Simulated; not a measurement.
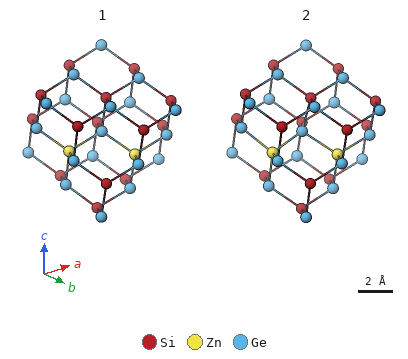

Two geometries of a defect cell of composition Si$_{30}$Zn$_{2}$Ge$_{32}$, drawn at one scale. One is the start of a relaxation, the other its converged end. A ball-and-stick model of the atoms within 5.8 Å of the atom that moves most (axes of the cell of the calculation (origin shifted)), seen from a free direction.

These are results of DFT, PBEsol, PAW, plane waves, not measurements. Settings: plane-wave cutoff 420 eV; k-point mesh 1 × 1 × 1; mesh shifted by (0.25, 0.25, 0.25); collinear spin; atoms relaxed in a fixed cell; force threshold 0.03 eV/Å; at most 80 steps.

**Which one is relaxed?**

Structure 2 is the relaxed one. The atom that moves furthest is a Ge atom (0.23 Å along [−1 −1 0]). By element the largest moves are Ge 0.23 Å, Zn 0.10 Å, Si 0.08 Å. The cell doesn't change. Among the contacts that change: Ge–Zn 2.424 → 2.546 Å, Ge–Zn 2.417 → 2.312 Å, Ge–Si 2.468 → 2.382 Å, Ge–Si 2.460 → 2.402 Å. Bond angles that change, for instance: Ge–Zn–Ge 109.7° → 101.5°, Si–Ge–Zn 109.3° → 116.9°, Ge–Si–Ge 111.1° → 104.5°. Over 4 geometry steps the energy falls by 0.644 eV per cell of the calculation. The largest force component goes from 0.94 to 0.0084 eV/Å. The program noted that the starting moments weren't kept. The run took 10 s on 1 × NVIDIA H100 80GB HBM3 with 4 threads of AMD EPYC 7R13 Processor, peak memory 1.6 GiB.
